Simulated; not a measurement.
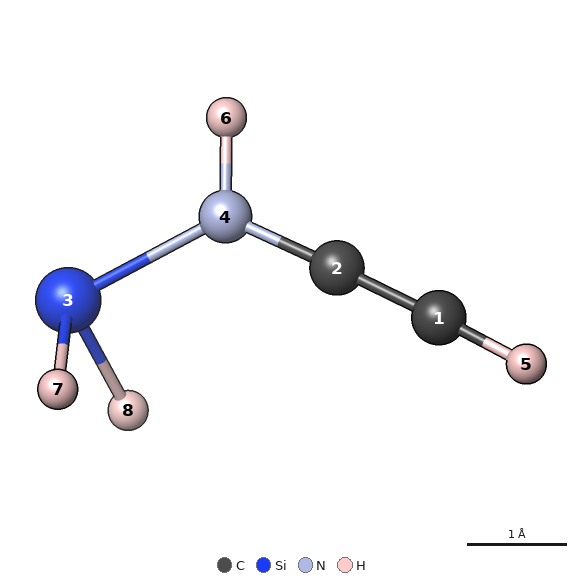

The view is orthographic, and the bar gives the scale. State: charge −1, singlet. Computed geometry: PBE0-D4/def2-TZVPD optimisation. No frequency run is at hand to confirm it as a minimum.

Write Cartesian coordinates in Å in the frame of the picture: x to the right, y up, z towards the viewer, origin at the mean of the atomic positions.

```xyz
8
C2H4NSi
C    1.90  -0.20   0.66
C    0.87   0.30   0.26
Si  -1.85  -0.02  -0.62
N   -0.26   0.82  -0.17
H    2.79  -0.67   1.01
H   -0.25   1.83  -0.27
H   -1.96  -0.92   0.62
H   -1.24  -1.14  -1.49
```

Timing: the PBE0-D4/def2-TZVPD run behind this (8 atoms in its input) took 19 s on 2 threads of AMD EPYC 9B45. The host was shared with other jobs. The program was a development build.
